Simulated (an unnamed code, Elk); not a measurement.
## Bonding as seen by X-rays: Rb2La

The structure of Rb2La used here is made up (a known structure type with other elements) and was relaxed beforehand with r2SCAN. The aim is the Fourier transform of its all-electron density, F(hkl), set beside the sum over free spherical atoms that refinements use.

Program: Elk 11.2.3 (patched build). Level of theory: DFT, PBE, all-electron APW+lo, Dirac cores, scalar-relativistic bands, static density, no spin. Results are calculated unless marked as measured.

The structure was built from a prototype and need not be the compound's stable phase.

### 1. The starting structure

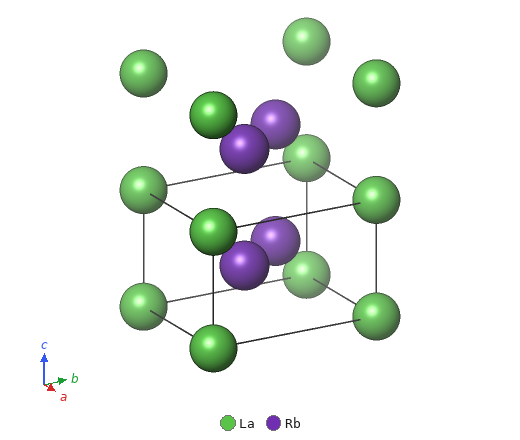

Start, viewed slightly off an axis; lanthanum green, rubidium purple. 1×1×2 cells are drawn. Some periodic images of atoms are drawn too.

### 2. Ground state and structure factors

An all-electron density is needed, since X-rays see the cores too. Task 0 finds the density and task 195 Fourier-transforms it; tshift is off so that phases refer to the origin typed.

Input file elk.in:

```
tasks
  0
  195

xctype
  20

spinpol
  .false.

rgkmax
  7.0

gmaxvr
  14.0

lmaxo
  7

lmaxapw
  8

swidth
  0.002

tshift
  .false.

ramdisk
  .false.

hmaxvr
  5.5

maxscl
  120

epspot
  1e-06

sppath
  './'

avec
  14.25614521140 0.00000000000 0.00000000000
  -7.12807260570 12.34618391311 0.00000000000
  0.00000000000 0.00000000000 7.07497595831

atoms
  2
  'La.in'
  1
  0.0000000000 -0.0000000000 0.0000000000   0.000000 0.000000 0.000000
  'Rb.in'
  2
  0.6666666667 0.3333333333 0.5000000000   0.000000 0.000000 0.000000
  0.3333333333 0.6666666667 0.5000000000   0.000000 0.000000 0.000000

ngridk
  4 4 6
```

Launch:

```
$ OMP_NUM_THREADS=4 elk
```

Numbers of over 12 decimals in the logs are rounded to 6 here.

The log of the run:

```text
┌─────────────────────────┐
│ Elk code version 11.2.3 │
└─────────────────────────┘

All units are atomic (Hartree, Bohr, etc.)

┌─────────────────────────────────────────────────┐
│ Ground-state run starting from atomic densities │
└─────────────────────────────────────────────────┘

Lattice vectors :
   14.25614521       0.000000000       0.000000000
  -7.128072606       12.34618391       0.000000000
   0.000000000       0.000000000       7.074975958

Reciprocal lattice vectors :
  0.4407352208      0.2544585984      -0.000000000
   0.000000000      0.5089171967       0.000000000
   0.000000000      -0.000000000      0.8880857468

Unit cell volume      :    1245.259377
Brillouin zone volume :   0.1991956198

Muffin-tin inner radius fraction :   0.1000000000E-01

Nuclei treated as point charges

Species : 1 (La)
 parameters loaded from : La.in
 name : lanthanum
 nuclear charge    :   -57.00000000
 electronic charge :    57.00000000
 atomic mass :    253209.2366
 muffin-tin radius :    2.800000000
 number of radial points in muffin-tin :   1393
 inner part over the whole radius :   0.9924947902E-02
 number on inner part of muffin-tin    :    996
 approximate nuclear radius :   0.9226798129E-04
 number of mesh points to nuclear radius :    505
 atomic positions (lattice), magnetic fields (Cartesian) :
  1 :   0.00000000  0.00000000  0.00000000    0.00000000  0.00000000  0.00000000

Species : 2 (Rb)
 parameters loaded from : Rb.in
 name : rubidium
 nuclear charge    :   -37.00000000
 electronic charge :    37.00000000
 atomic mass :    155798.2686
 muffin-tin radius :    2.600000000
 number of radial points in muffin-tin :   1193
 inner part over the whole radius :   0.9947532429E-02
 number on inner part of muffin-tin    :    847
 approximate nuclear radius :   0.7999050501E-04
 number of mesh points to nuclear radius :    413
 atomic positions (lattice), magnetic fields (Cartesian) :
  1 :  -0.33333333  0.33333333  0.50000000    0.00000000  0.00000000  0.00000000
  2 :   0.33333333 -0.33333333  0.50000000    0.00000000  0.00000000  0.00000000

Total number of atoms per unit cell :    3
Total muffin-tin volume :    239.1966759
 ratio of muffin-tin to unit cell volume :   0.1920858258

Spin treatment :
 spin-unpolarised

Number of Bravais lattice symmetries :   24
Number of crystal symmetries         :   24
Crystal has inversion symmetry
Real symmetric eigensolver will be used

k-point grid :      4     4     6
k-point offset :    0.000000000       0.000000000       0.000000000
k-point set is reduced with full crystal symmetry group
Total number of k-points :       16

Muffin-tin radius times maximum |G+k| :    7.000000000
 using average radius
Maximum |G+k| for APW functions       :    2.625000000
Maximum (1/2)|G+k|²                   :    3.445312500
Maximum |G| for potential and density :    14.00000000
Constant for pseudocharge density :   10
 order of it for each species :   17  17
 order of it for pair densities of each species (exact exchange by exxq0 0: 18) :   11   9
Radial integration step length :    1

G-vector grid sizes :     64    64    32
Number of G-vectors :    57775

Maximum angular momentum used for
 APW functions            :    8
 outer part of muffin-tin :    7
 inner part of muffin-tin :    2

Total nuclear charge    :   -131.0000000
Total core charge       :    102.0000000
Total valence charge    :    29.00000000
Total excess charge     :    0.000000000
Total electronic charge :    131.0000000

Effective Wigner radius, rₛ :    1.314114796

Number of empty states         :     12
Total number of valence states :     27
Total number of core states    :    102

Third-order local-orbitals added for an l without core states : T
Total number of local-orbitals :     29

Exchange-correlation functional :     20     0     0
 Perdew-Burke-Ernzerhof, Phys. Rev. Lett. 77, 3865 (1996)
 gradient requirement :    1
 generalised gradient approximation (GGA)

Smearing type :    3
 Fermi-Dirac
Smearing width :   0.2000000000E-02
[...]
exchange                    :     -399.06031078819
 correlation                 :     -6.749400
 electron entropic           :    -0.19420627244288E-02
 total energy                :     -14461.186887210

Density of states at Fermi energy :    150.9280370
 (states/Hartree/unit cell)

Estimated indirect band gap :   0.1232441987E-02
 from k-point 8 to k-point 4
Estimated direct band gap   :   0.9636800116E-02
 at k-point 8

Charges :
 core                        :    102.0000000
 valence                     :    29.00000000
 interstitial                :    5.644683765
 muffin-tins (core leakage)
  species : 1 (La)
   atom 1                    :    54.73700779     (  0.2170185461E-03)
  species : 2 (Rb)
   atom 1                    :    35.30915422     (  0.9298788449E-04)
   atom 2                    :    35.30915422     (  0.9298788449E-04)
 total in muffin-tins        :    125.3553162
 total calculated charge     :    130.9996223
 total charge                :    131.0000000
 error                       :   0.3777450150E-03

RMS change in Kohn-Sham potential (target) :   0.1419426065     (  0.1000000000E-05)
Absolute change in total energy (target)   :   0.3701939428E-01 (  0.1000000000E-03)

[... loops 3 to 15 left out ...]

┌──────────────────┐
│ Loop number : 16 │
└──────────────────┘

Energies :
 Fermi                       :     0.103194
 sum of occupied eigenvalues :     -8761.2254817367
 electron kinetic            :      15225.989331526
 core electron kinetic       :      15096.749872981
 Coulomb                     :     -29280.807471924
 Coulomb potential           :     -23458.104735638
 nuclear-nuclear             :     -1119.2812287419
 electron-nuclear            :     -32878.204911389
 Hartree                     :      4716.6786682077
 Madelung                    :     -17551.755104105
 xc potential                :     -529.11007762436
 exchange                    :     -398.98365264565
 correlation                 :     -6.751373
 electron entropic           :    -0.22515914414064E-02
 total energy                :     -14460.555417373

Density of states at Fermi energy :    178.2459521
 (states/Hartree/unit cell)

Estimated indirect band gap :   0.2624294813E-02
 from k-point 10 to k-point 6
Estimated direct band gap   :   0.3599009797E-02
 at k-point 10

Charges :
 core                        :    102.0000000
 valence                     :    29.00000000
 interstitial                :    5.796645281
 muffin-tins (core leakage)
  species : 1 (La)
[...]
species : 2 (Rb)
[...]
total in muffin-tins        :    125.2033547
 total calculated charge     :    130.9996165
 total charge                :    131.0000000
 error                       :   0.3834889542E-03

RMS change in Kohn-Sham potential (target) :   0.1192706715E-06 (  0.1000000000E-05)
Absolute change in total energy (target)   :   0.2180778574E-04 (  0.1000000000E-03)

Convergence targets achieved

┌──────────────────┐
│ Loop number : 17 │
└──────────────────┘

Energies :
 Fermi                       :     0.103194
 sum of occupied eigenvalues :     -8761.2254830504
 electron kinetic            :      15225.989331434
 core electron kinetic       :      15096.749873755
 Coulomb                     :     -29280.807472087
 Coulomb potential           :     -23458.104740209
 nuclear-nuclear             :     -1119.2812287419
 electron-nuclear            :     -32878.204906957
 Hartree                     :      4716.6786636117
 Madelung                    :     -17551.755101982
 xc potential                :     -529.11007427468
 exchange                    :     -398.98365257701
 correlation                 :     -6.751373
 electron entropic           :    -0.22515861800246E-02
 total energy                :     -14460.555417540

Density of states at Fermi energy :    178.2455032
 (states/Hartree/unit cell)

Estimated indirect band gap :   0.2624343670E-02
 from k-point 10 to k-point 6
Estimated direct band gap   :   0.3598986751E-02
 at k-point 10

Charges :
 core                        :    102.0000000
 valence                     :    29.00000000
 interstitial                :    5.796645474
 muffin-tins (core leakage)
  species : 1 (La)
   atom 1                    :    54.42700892     (  0.2133191966E-03)
  species : 2 (Rb)
   atom 1                    :    35.38817280     (  0.9265223733E-04)
   atom 2                    :    35.38817280     (  0.9265223733E-04)
 total in muffin-tins        :    125.2033545
 total calculated charge     :    130.9996165
 total charge                :    131.0000000
 error                       :   0.3834887314E-03

┌──────────────────────────────┐
│ Self-consistent loop stopped │
└──────────────────────────────┘

Warning : core states of species 1 leak from the muffin-tin :   0.2133191966E-03

Wrote STATE.OUT
```

Run time: 23 s. Hardware: 4 threads of Intel Xeon Platinum 8488C (Sapphire Rapids), shared host; peak memory 0.25 GiB; 44 s of CPU time.

SFACRHO.OUT:

```text

h k l indices transformed by vhmat matrix:
   1.000000000       0.000000000       0.000000000    
   0.000000000       1.000000000       0.000000000    
   0.000000000       0.000000000       1.000000000    

      h      k      l  multipl.   |H|            Re(F)            Im(F)           |F|

      0      0      0      1   0.0000000       131.00000      0.13317477E-17   131.00000    
      0     -1      0      6  0.50891720       18.968688     -0.43203614E-14   18.968688    
      1     -2      0      6  0.88147044       114.69211     -0.32466470E-17   114.69211    
      0      0      1      2  0.88808575      -15.528141     -0.19797483E-13   15.528141    
      2      0      0      6   1.0178344       16.854786      0.30242529E-13   16.854786    
      0     -1     -1     12   1.0235688       79.585729     -0.43203614E-14   79.585729    
     -1     -1      1     12   1.2512739      -13.845140     -0.32702787E-13   13.845140    
      1     -3      0     12   1.3464683       15.834191      -0.0000000       15.834191    
      2     -2      1     12   1.3508083       74.291924     -0.43203614E-14   74.291924    
      3     -3      0      6   1.5267516       99.469207     -0.49073111E-13   99.469207    
     -3      2     -1     24   1.6129703       70.066231      0.43203614E-14   70.066231    
     -4      2      0      6   1.7629409       94.249775      0.47340524E-13   94.249775    
      0     -3     -1     12   1.7662578      -11.829356     -0.18177214E-13   11.829356    
      0      0     -2      2   1.7761715       93.862751     -0.34149529E-13   93.862751    
     -1      4      0     12   1.8349270       14.450954      0.21601807E-13   14.450954    
      1     -1      2     12   1.8476423       14.377861      -0.0000000       14.377861    
     -2     -2      1     12   1.9739951      -11.160802     -0.50104929E-13   11.160802    
      2     -1     -2     12   1.9828705       89.762189     -0.44543800E-13   89.762189
```

Elk indexes on the primitive cell of elk.in and gives |H| = 4π sin θ/λ in inverse bohr. Below, one row stands for each form hkl of the conventional cell (m members, Friedel mates merged), F is for one primitive cell and the density is static (no thermal factor). Free-atom factors are Waasmaier and Kirfel's, and R is Σm||F|−|F'||/Σm|F|.

| hkl | m | sin θ/λ (Å⁻¹) | abs F, DFT | neutral atoms | diff. |
| --- | --- | --- | --- | --- | --- |
| 100 | 6 | 0.076 | 18.969 | 18.731 | +0.238 |
| 110 | 6 | 0.133 | 114.692 | 114.656 | +0.036 |
| 001 | 2 | 0.134 | 15.528 | 15.222 | +0.306 |
| 200 | 6 | 0.153 | 16.855 | 16.778 | +0.077 |
| 101 | 12 | 0.154 | 79.586 | 79.765 | -0.179 |
| 111 | 12 | 0.188 | 13.845 | 13.834 | +0.011 |
| 210 | 12 | 0.203 | 15.834 | 15.806 | +0.028 |
| 201 | 12 | 0.203 | 74.292 | 74.239 | +0.053 |
| 300 | 6 | 0.230 | 99.469 | 99.383 | +0.086 |
| 211 | 24 | 0.243 | 70.066 | 69.982 | +0.084 |
| 220 | 6 | 0.265 | 94.250 | 94.197 | +0.053 |
| 301 | 12 | 0.266 | 11.829 | 11.866 | -0.037 |
| 002 | 2 | 0.267 | 93.863 | 93.918 | -0.055 |
| 310 | 12 | 0.276 | 14.451 | 14.447 | +0.004 |
| 102 | 12 | 0.278 | 14.378 | 14.413 | -0.035 |
| 221 | 12 | 0.297 | 11.161 | 11.195 | -0.034 |
| 112 | 12 | 0.298 | 89.762 | 89.741 | +0.022 |
| 400 | 6 | 0.306 | 13.907 | 13.925 | -0.017 |

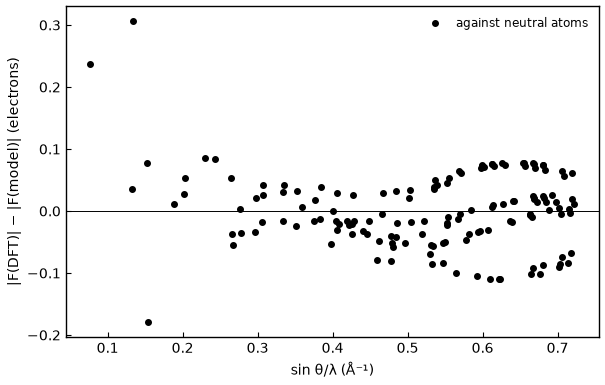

Difference between the calculated structure factors and the independent-atom ones.

### 3. The highest occupied states alone

An energy window below the Fermi level keeps the highest occupied states, to see at which angles they scatter; shallow core shells can lie inside it and anion s states outside. No new self-consistency is needed.

elk.in, as its differences from that of step 2:

```diff
@@ -1,3 +1,2 @@
 tasks
-  0
   195
@@ -40,2 +39,5 @@
 
+wsfac
+  -0.337800 0.403190
+
 sppath
```

Launch:

```
$ OMP_NUM_THREADS=4 elk
```

The log of the run:

```text
┌─────────────────────────────────┐
│ Elk code version 11.2.3 started │
└─────────────────────────────────┘

Info(readinput): the functional depends on the density's gradient
 muffin-tin radial points multiplied by    2.00000
 (not where nrmtscf is given)

┌────────────────────┐
│ Current task : 195 │
└────────────────────┘

Info(sfacrho): density structure factors written to SFACRHO.OUT

 Energy window :  -0.3378000000      0.4031900000

┌──────────────────┐
│ Elk code stopped │
└──────────────────┘
```

It took 12 s on 4 threads; peak memory 0.17 GiB; 14 s of CPU time.

States within 12 eV below the Fermi level hold 5.00 electrons; any levels below the window count with the cores. Their amplitudes can exceed the total, where window and core parts have opposite phase:

```
hkl  sin θ/λ (Å⁻¹)  abs F, window  abs F, all
100          0.076          1.335      18.969
110          0.133          0.252     114.692
001          0.134          0.062      15.528
200          0.153          0.217      16.855
101          0.154          0.074      79.586
111          0.188          0.007      13.845
210          0.203          0.046      15.834
201          0.203          0.075      74.292
300          0.230          0.107      99.469
211          0.243          0.090      70.066
```

[end of part 1 of 2]

[Logs are printed without paths, hosts, clocks, repeated set-up lines and the standing remarks that a program may print on its own settings, such as how far it seeks lower states.]

[Hosts, paths, dates, database ids (printed as entryN), source tags and the programs' standing remarks are cut or masked in the printed files.]
